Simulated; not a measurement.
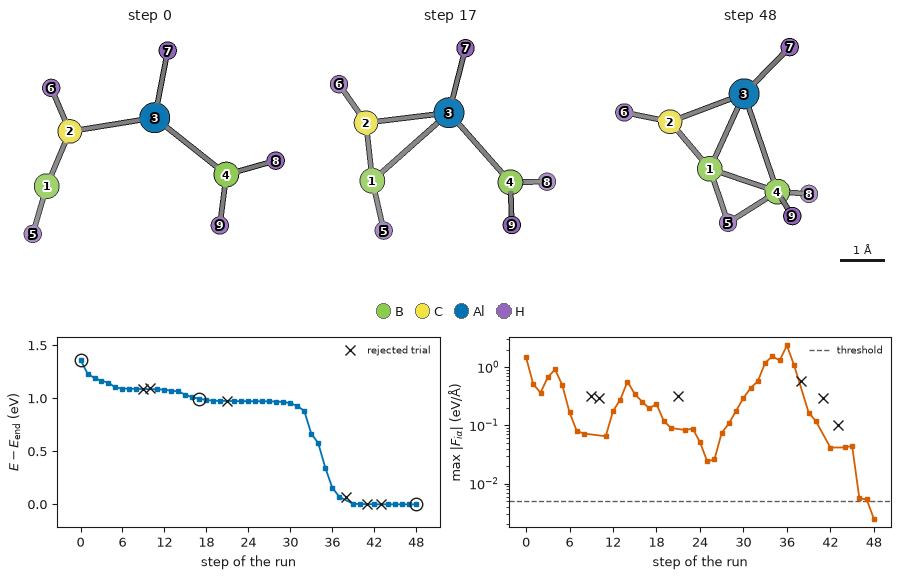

Frames of a relaxation of CH$_{5}$AlB$_{2}$, marked on the history of the run. The picture is a ball-and-stick view, seen face on.

Method: RKS PBE0-D4/def2-TZVP. Set-up: force threshold 0.005 eV/Å; at most 200 steps.

Question: Describe the path.

Answer: The atom that moves furthest after the best rigid fit is H5 (2.19 Å). Largest moves by element: H 2.19 Å, B 1.50 Å, Al 0.64 Å, C 0.22 Å. Among the contacts that change: B4–H5 4.670 → 1.391 Å, B1–B4 4.139 → 1.638 Å, B1–Al3 2.956 → 1.976 Å, Al3–B4 2.090 → 2.399 Å. New bonds form: B1–Al3 (2.96 → 1.98 Å), B1–B4 (4.14 → 1.64 Å), B4–H5 (4.67 → 1.39 Å). Bond angles that change, for instance: B1–C2–Al3 122.6° → 72.4°, C2–Al3–B4 132.1° → 85.5°, C2–Al3–H7 110.8° → 155.8°. Over 42 accepted moves (48 points after the start) the energy falls by 1.364 eV. The largest force component goes from 1.5 to 0.0025 eV/Å. The line search rejected the trial steps at points 9, 10, 21, 38, 41, 43 of the run. From step 0 to 17: H8 moves most (1.33 Å), energy −0.367 eV. From step 17 to 48: H5 moves most (1.04 Å), energy −0.996 eV.

Time and hardware: the PBE0-D4/def2-TZVP relaxation behind this (9 atoms in its input) took 3 min of wall time on 2 threads of Arm Neoverse V1. The command was `dft run in.yaml --threads 2 --pin off --events-out ev --progress --plain --max-ram 4352MiB`. The host was shared, and the program was a development build.
